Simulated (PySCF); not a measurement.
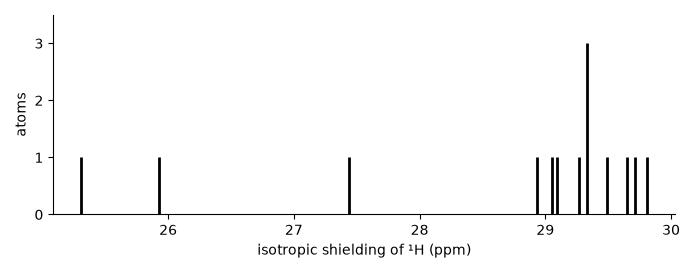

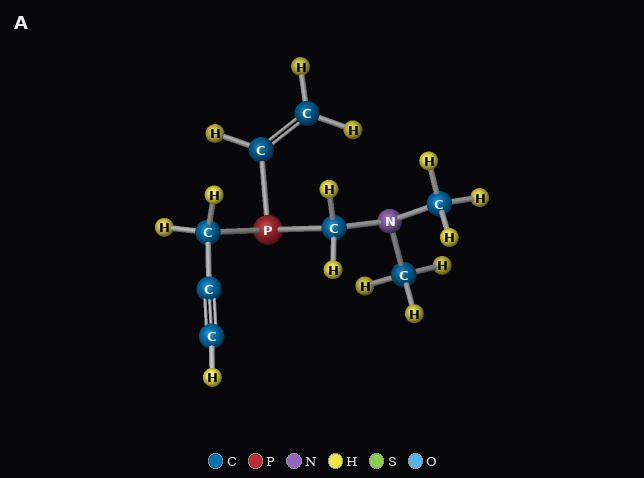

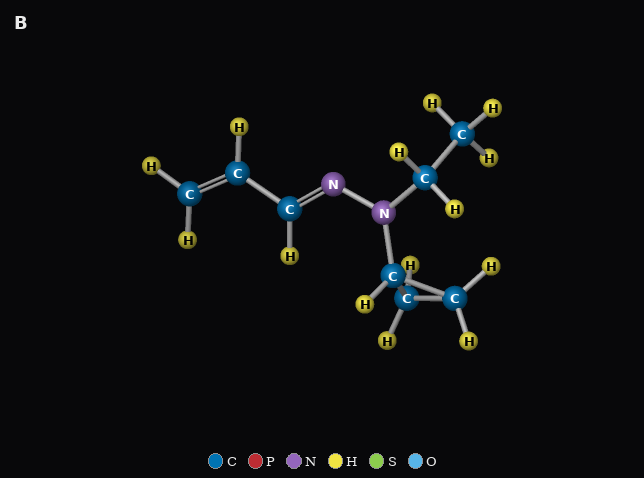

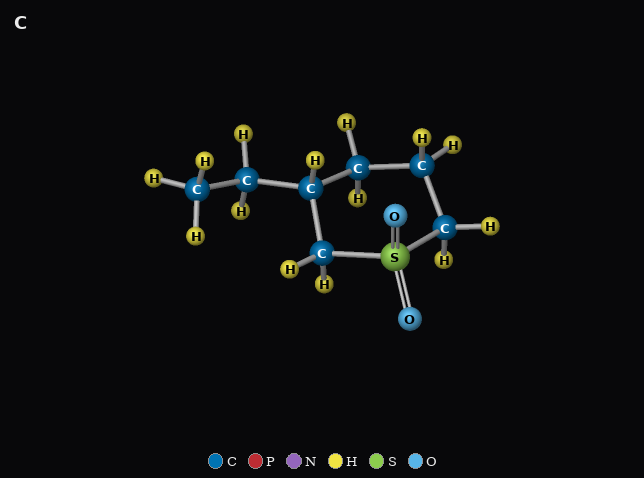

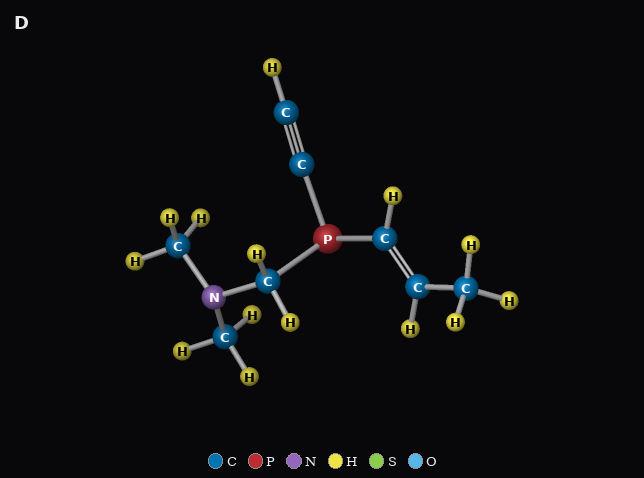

The sticks are computed shieldings of one of the molecules, for one fixed geometry (GFN2-xTB) with near-equal lines merged to their mean. Low shielding means a high chemical shift. Method: GIAO PBE0/pcSseg-1 NMR shielding, non-relativistic, gas phase (PySCF 2.14.0).

Which molecule gives this pattern?

D, `C#CP(/C=C/C)CN(C)C`. Its 14 H atoms give lines at 25.31, 25.92, 27.44, 28.93, 29.05, 29.09, 29.27, 29.33 (3 atoms), 29.49, 29.65, 29.71, 29.81 ppm.

The geometry is semi-empirical. Around P such bond lengths and angles can be off by a tenth of an ångström or more and by several degrees, and values that hang on the shape move with them.

Run times: 4 timed runs behind this (PBE0/pcSseg-1 NMR shielding; inputs of 24 atoms) took 57 to 74 s of wall time each, on one thread of Arm Neoverse V1. The hosts were shared with other jobs.
